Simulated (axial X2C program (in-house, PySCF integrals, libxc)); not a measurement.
## WS: relativistic diatomic calculation

WS, single determinant with Ω = 3 (not the lowest found). Computed at this level: PBE0, two-component X2C with atomic mean-field Coulomb and Gaunt terms, W dyall-cv3z, S dyall-av3z (cores contracted) (axial X2C program (in-house, PySCF integrals, libxc)).

## Input
```
{"zs": [74, 16], "q": 0, "bas": ["dyall-cv3z", "dyall-av3z"], "levels": ["PBE0", "HF", "r2SCAN0"], "cc": true, "r0": 2.14, "thr": -2.0, "nmax": 110, "npts": 10, "nst": 2, "ntry": 8}
```

The line is the task of a batch: nuclear charges, charge, bases, the levels to run, a first guess of the distance and further settings. This report covers PBE0 with spin-orbit coupling. The log is that of the reference distance 2.122 Å.

Launched within a batch (the task file carries these settings):
```bash
python <driver script> task.json out
```

## Output
```
two-component X2C + atomic mean field  PBE0
basis functions 247  fitting functions 1209  grid points 5079
iter        total energy     max residual
   1     -16538.592769947     1.93e+01
   2     -16541.380316844     2.27e-02
   3     -16541.362398776     4.40e-02
   4     -16541.400931865     6.70e-03
   5     -16541.401782093     2.74e-03
   6     -16541.401986170     1.68e-03
   7     -16541.402076141     4.34e-04
   8     -16541.402082967     5.54e-05
   9     -16541.402083333     2.19e-05
  10     -16541.402083443     1.37e-05
  11     -16541.402083463     6.52e-06
  12     -16541.402083470     1.25e-06
  13     -16541.402083470     6.15e-07
converged
one-electron -23274.99159885  Coulomb 6806.59066572  exact exchange -87.12060160  xc functional -267.07501047  nuclear repulsion 295.26193107  atomic mean-field constant -14.06746935
```

## The points of the curve

```
R (Å)    E (hartree)  dipole (D; origin at the first atom, positive when the second is positive)  highest filled (eV)  lowest empty (eV)
1.846  −16541.344764                                                                       −2.48                −4.37              −2.81
1.931  −16541.378303                                                                       −2.92                −4.58              −2.96
1.995  −16541.392651                                                                       −3.25                −4.73              −3.08
2.058  −16541.400021                                                                       −3.56                −4.88              −3.21
2.122  −16541.402083                                                                       −3.86                −5.02              −3.34
2.196  −16541.399583                                                                       −4.16                −5.16              −3.49
2.271  −16541.393438                                                                       −4.40                −5.28              −3.61
2.366  −16541.382384                                                                       −4.60                −5.41              −3.73
2.483  −16541.366849                                                                       −4.68                −5.53              −3.80
```

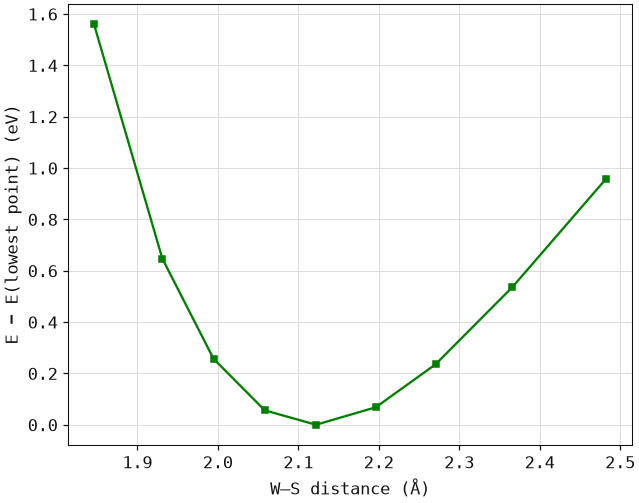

Figure 1. Energy at 9 bond lengths, for one set of occupations held fixed; the line joins the points. A polynomial of degree 6 through 9 points gives rₑ = 2.120 Å, ωₑ = 515.9 cm⁻¹, ωₑxₑ = 2.0 cm⁻¹ and Bₑ = 0.1377 cm⁻¹. The minimum lies 4.29 eV below W + S, each computed as one determinant at the same level.

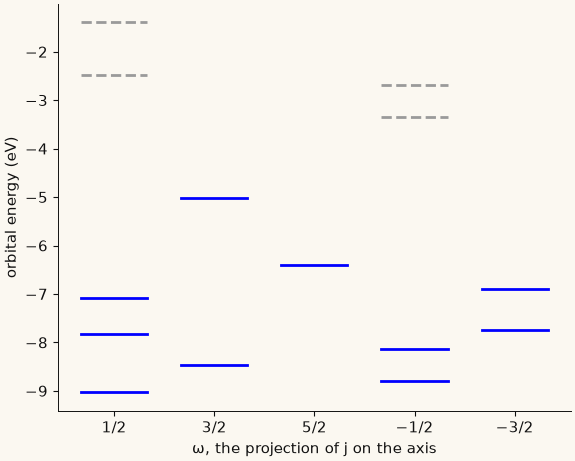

Figure 2. Orbital energies near the frontier at 2.12 Å, filled (solid) and empty (dashed). The highest filled spinor (3/2; 43 % W d, 31 % S p) lies at −5.02 eV, the lowest empty one (−1/2; 43 % W d, 26 % S p) at −3.34 eV.

## Results in brief

- outcome: converged
- bond length rₑ: 2.120 Å
- ωₑ: 515.9 cm⁻¹
- energy at the minimum: −16541.40209 hartree
- depth below the fragments: 4.29 eV
- hardware: 1 thread of Arm Neoverse V1, 24 GiB of memory available, shared host
- wall time: 16 s
- peak memory: 1.1 GiB

## Notes

Limits: 9 of the 10 points asked for were kept.
